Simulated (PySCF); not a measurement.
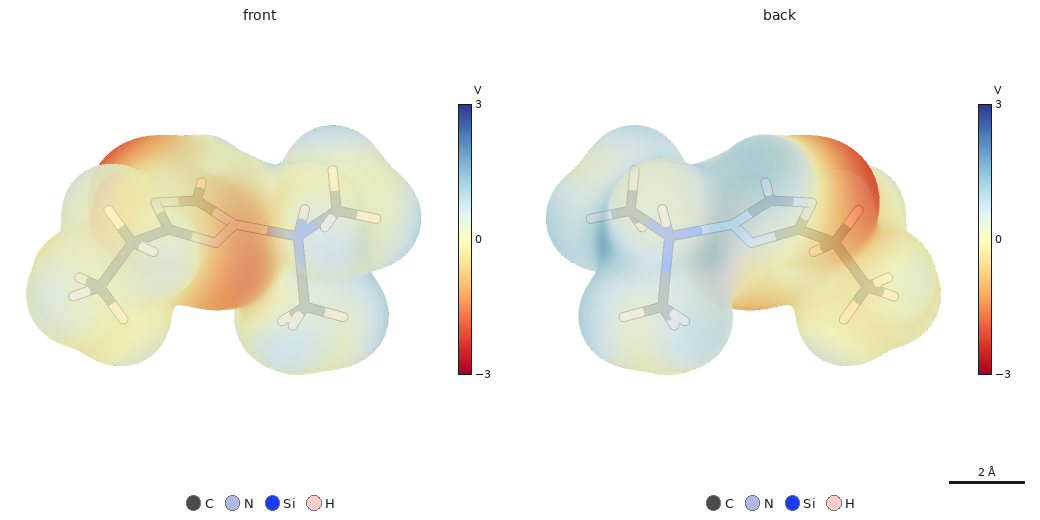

*C6H13N3Si (SMILES CCc1ncn([SiH](C)C)n1). The molecular electrostatic potential painted on the density surface at 0.002 e/bohr³, seen from the front and from behind; the colour scale runs from red (negative) to blue (positive).*

Geometry: GFN2-xTB.

Level of theory: PBE0/pcSseg-1, SCF density, gas phase, non-relativistic (PySCF 2.14.0).

```xyz
23

C     3.4700   -0.2060   -1.1758
C     2.7375    0.8873   -0.3972
C     1.5434    0.3273    0.2853
N     1.6163   -0.3853    1.4416
C     0.3749   -0.7114    1.6749
N    -0.4455   -0.2318    0.7199
Si   -2.1863   -0.3408    0.4291
C    -2.4158   -1.3011   -1.1893
C    -2.8391    1.4335    0.3046
N     0.3196    0.4359   -0.1721
H     3.7855   -0.9972   -0.5001
H     4.3474    0.2054   -1.6694
H     2.8136   -0.6341   -1.9302
H     3.4049    1.3073    0.3569
H     2.4111    1.6770   -1.0750
H     0.0232   -1.2828    2.5089
H    -2.6744   -1.0704    1.6072
H    -1.8850   -0.8101   -2.0008
H    -2.0315   -2.3145   -1.1115
H    -3.4635   -1.3641   -1.4658
H    -2.3063    1.9785   -0.4704
H    -2.7088    1.9766    1.2365
H    -3.8961    1.4477    0.0581
```

Q: Describe the electrostatic potential map.

A: The most negative region (about −2.0 V) lies over N4, the most positive (about +1.5 V) over Si7. N4 is a likely acceptor of a hydrogen bond.

Q: What dipole moment does the calculation give?

A: Its dipole moment is 2.77 D.

The PBE0/pcSseg-1 NMR shielding run behind this (23 atoms in its input) took 71 s of wall time on one thread of Arm Neoverse V1, with a peak memory of 1.1 GiB. The host was shared with other jobs.
